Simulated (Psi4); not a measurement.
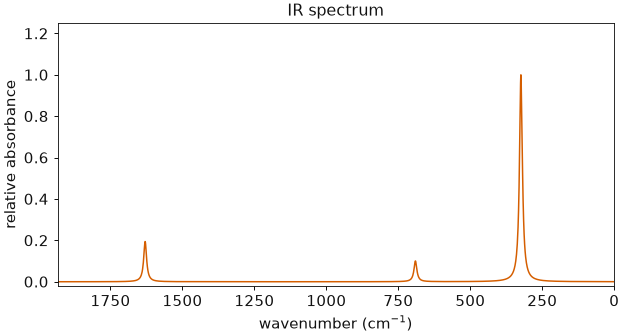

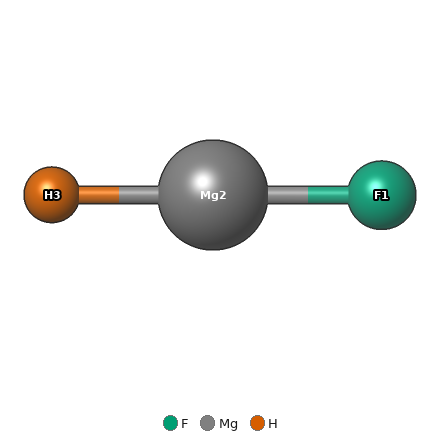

Infrared spectrum of MgHF, SMILES [F][MgH], singlet. Unscaled harmonic wavenumbers and double-harmonic intensities, TPSS/aug-cc-pVDZ with Psi4, at a geometry relaxed at this level, isolated molecule. Modes within 2 cm⁻¹ of each other count as one line, with their intensities summed. Lorentzian lines of 12 cm⁻¹ full width. Close modes add up in the curve.

Q: List the modes.

A:
```
      cm⁻¹  km/mol
324.1 (×2)   622.9
     690.7    62.3
    1629.6   120.5
```

Caveats: double-zeta basis.

Cost: the Psi4 run behind this (3 atoms in its input) took 33 s on one thread of Intel Xeon 6975P-C (Granite Rapids). Command: `psi4 input.dat output.dat -n 1`. The host was shared, so the time is rough.
